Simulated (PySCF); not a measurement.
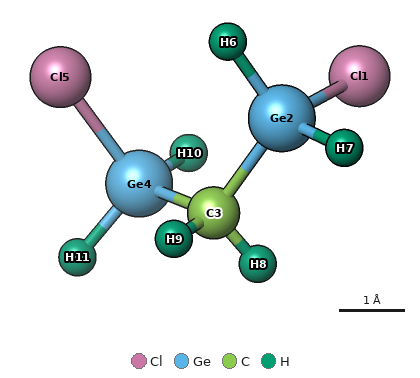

*The input geometry (ball-and-stick view, seen at a tilt; atoms are numbered from 1 in the order of the input). Sticks mark near contacts.*

Bond lengths as drawn: Cl–Ge 2.17 Å, C–Ge 1.95 Å, C–H 1.10 Å and Ge–H 1.53 to 1.54 Å.

**NMR shielding calculation of CH6Cl2Ge2**

- system: CH6Cl2Ge2, SMILES [Cl][GeH2][CH2][GeH2][Cl]
- method: GIAO PBE0/pcSseg-1 NMR shielding, non-relativistic, IEF-PCM methanol (PySCF 2.14.0)

The geometry comes from this level: PBE0-D3(BJ)/def2-SVP. It belongs to a series of runs on one base structure; here: solvent methanol. Figures and captions count atoms from 1; the log counts them from 0 in places.

### The program's output
```
coarse grid: 47480 points
cycle   1  E = -5114.7289721450  dE = -1.127e+00  |g| = 1.276e+00  |ddm| = 3.190e+00
cycle   2  E = -5114.6743910477  dE =  5.458e-02  |g| = 1.345e+00  |ddm| = 1.437e+00
cycle   3  E = -5114.8562226220  dE = -1.818e-01  |g| = 9.702e-02  |ddm| = 8.714e-01
cycle   4  E = -5114.8573749166  dE = -1.152e-03  |g| = 2.517e-02  |ddm| = 8.095e-02
cycle   5  E = -5114.8575385564  dE = -1.636e-04  |g| = 4.651e-03  |ddm| = 2.563e-02
cycle   6  E = -5114.8575436893  dE = -5.133e-06  |g| = 1.265e-03  |ddm| = 5.444e-03
final grid: 93008 points
cycle   7  E = -5114.8575258349  dE = -7.475e-08  |g| = 1.267e-03  |ddm| = 2.749e-03
cycle   8  E = -5114.8575257496  dE =  8.525e-08  |g| = 1.504e-03  |ddm| = 2.640e-03
cycle   9  E = -5114.8575262405  dE = -4.909e-07  |g| = 1.736e-04  |ddm| = 1.351e-03
cycle  10  E = -5114.8575262468  dE = -6.259e-09  |g| = 2.301e-05  |ddm| = 1.601e-04
cycle  11  E = -5114.8575262469  dE = -1.091e-10  |g| = 1.504e-06  |ddm| = 1.646e-05
```

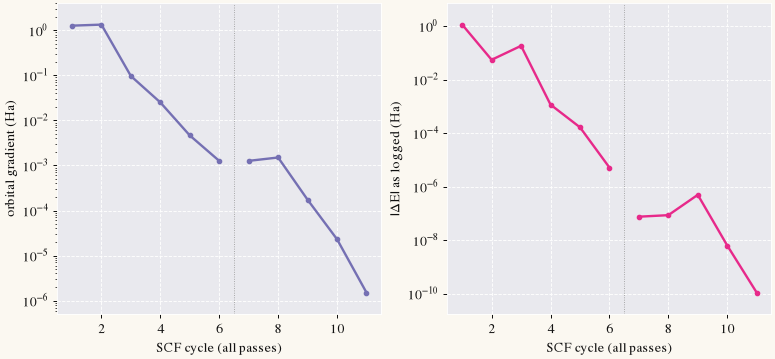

*Convergence of the self-consistent field: orbital gradient and size of the energy change against the SCF cycle. The dotted line marks the change from a coarse to the final integration grid.*

The first 6 cycles use a coarse grid, the final grid takes over at cycle 7, and the field converges after 11 cycles in all.

```
converged SCF energy = -5114.8575262469

GIAO shielding tensors (ppm)
atom      isotropic    diamagn.    paramagn.     s11        s22        s33       span
  0 Cl    1028.955    1148.175    -119.220    992.602   1030.939   1063.324     70.721
  1 Ge    1337.226    2753.710   -1416.484   1198.741   1330.923   1482.015    283.273
  2 C      177.384     255.404     -78.020    174.855    177.736    179.562      4.707
  3 Ge    1335.480    2755.619   -1420.139   1189.656   1332.692   1484.092    294.436
  4 Cl    1028.850    1148.451    -119.601    994.610   1030.078   1061.860     67.250
  5 H       25.678      26.688      -1.011     19.278     21.957     35.798     16.520
  6 H       25.694      26.243      -0.549     18.355     20.873     37.855     19.501
  7 H       30.280      31.642      -1.362     24.372     27.794     38.674     14.303
  8 H       30.211      30.725      -0.513     24.078     27.706     38.850     14.772
  9 H       25.698      27.757      -2.059     19.437     21.719     35.937     16.501
 10 H       25.679      27.519      -1.840     18.342     20.876     37.817     19.474
```

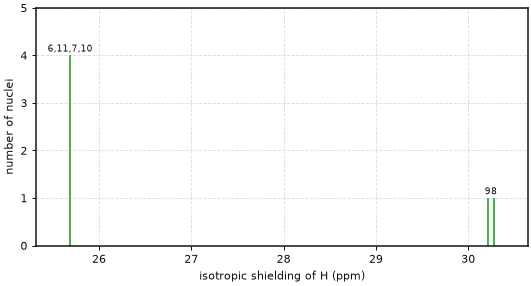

*Isotropic shieldings of the hydrogen nuclei in this fixed geometry, labelled by atom number; shielding grows to the right, so chemical shift grows to the left.*

The least shielded is H6 (25.7 ppm), the most shielded H8 (30.3 ppm).

The run was set up as follows.

### Input
```
{"job": {"kind": "nmr", "xc": "PBE0", "basis": "pcSseg-1", "solvent": "methanol", "pop": false}, "charge": 0, "multiplicity": 1}
Cl     1.767775     3.124795    -0.132183
Ge     2.095990     1.257740     0.926568
C      0.608789     0.109150     0.417260
Ge    -1.151134     0.805624     0.873638
Cl    -1.115103     1.209975     3.008806
H      2.127014     1.581356     2.423619
H      3.439706     0.701626     0.428561
H      0.652915    -0.040932    -0.673749
H      0.733647    -0.874447     0.898651
H     -1.470028     2.128791     0.169869
H     -2.247041    -0.248319     0.646145
```

The first line tells a small driver script what to run in PySCF; the rest is the geometry in Å.

Command:
```bash
OMP_NUM_THREADS=1 python <driver script> task.json out
```

### Summary

```csv
quantity,value
outcome,converged
total energy,−5114.857526 hartree
HOMO,−8.52 eV
LUMO,−0.03 eV
dipole moment,4.24 D
"isotropic shielding, Cl",1028.8 to 1029.0 ppm
"isotropic shielding, Ge",1335.5 to 1337.2 ppm
"isotropic shielding, C",177.4 ppm
"isotropic shielding, H",25.7 to 30.3 ppm
hardware,"1 CPU thread, shared host"
wall time,33 s
peak memory,0.96 GiB
```

### Remarks

Spin–orbit coupling is left out, which matters for the heavy atoms.

Hardware used: one thread of Intel Xeon Platinum 8259CL. The machine was shared with other jobs.
